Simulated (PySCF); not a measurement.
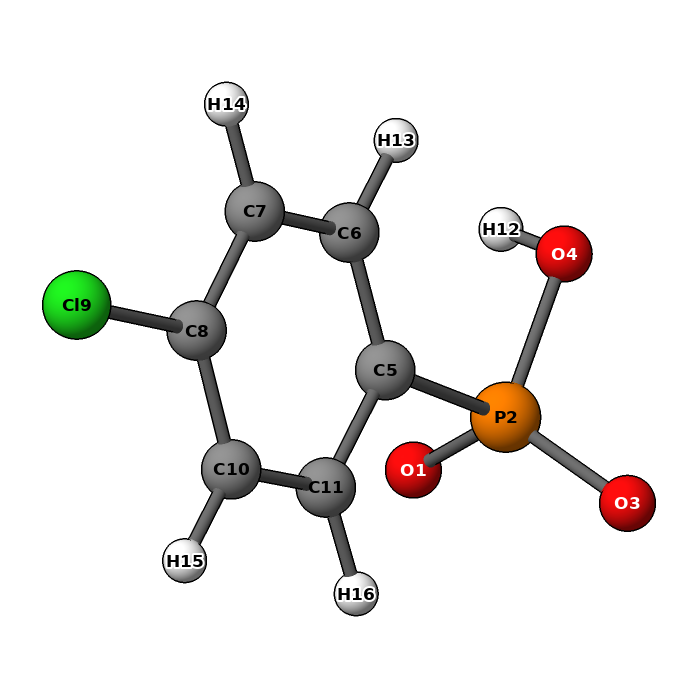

The questions are on isotropic NMR shieldings of the H atoms. Charge −1, singlet. The computed structure is the end point of a GFN2-xTB optimisation. No frequency run is at hand to confirm it as a minimum. Method: GIAO PBE0/pcSseg-1 NMR shielding, non-relativistic, gas phase (PySCF 2.14.0).

Give the isotropic NMR shieldings of the H atoms atom by atom.

```tsv
atom	σ (ppm)
H12	30.20
H13	23.95
H14	24.71
H15	24.64
H16	23.58
```

The geometry is semi-empirical. Around P such bond lengths and angles can be off by a tenth of an ångström or more and by several degrees, and values that hang on the shape move with them.

Timing: the PBE0/pcSseg-1 NMR shielding run behind this (16 atoms in its input) needed 2.5 min (wall time) on one thread (processor not recorded).
